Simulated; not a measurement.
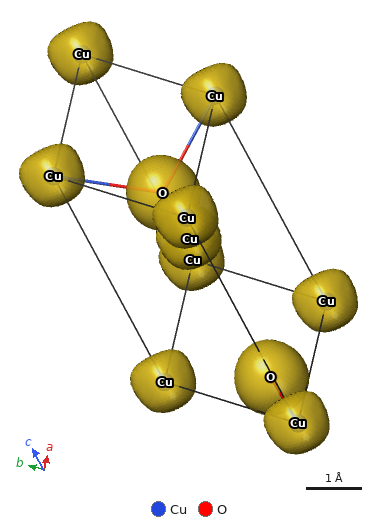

Figure. CuO. Isosurface of the spin density (up minus down) at +0.1 e/Å³ (yellow), seen slightly off an axis. Sticks mark near contacts.

Space group F-43m; a generated structure, not necessarily the stable one; built by placing these elements on a known structure type; computed pressure about −9 GPa in this cell; the SCF solution may not be the lowest one; the program warned that a starting moment wasn't kept; spin-polarised.

Level of theory: the program Kohn-Sham DFT of a periodic cell, PBEsol, DFT+U, built-in PAW.

Core electrons are frozen (PAW), and the valence fields are smoothed inside the atomic spheres.

### Where is the spin, and how is it ordered?

The spin density sits on Cu: +0.3 μB (×2); O: +0.5 μB (×2) in one cell of 4 atoms: parallel moments (a ferromagnetic arrangement) in this solution. The cell of the calculation (4 atoms) carries 1.7 μB of net spin moment.

Cost: the PBEsol+U single point behind this (4 atoms in its input) needed 64 s (wall time) on 2 threads of AMD EPYC 7R43 (Zen 3), with a peak memory of 0.58 GiB. The host was shared, so the time is rough. The program was a development build.
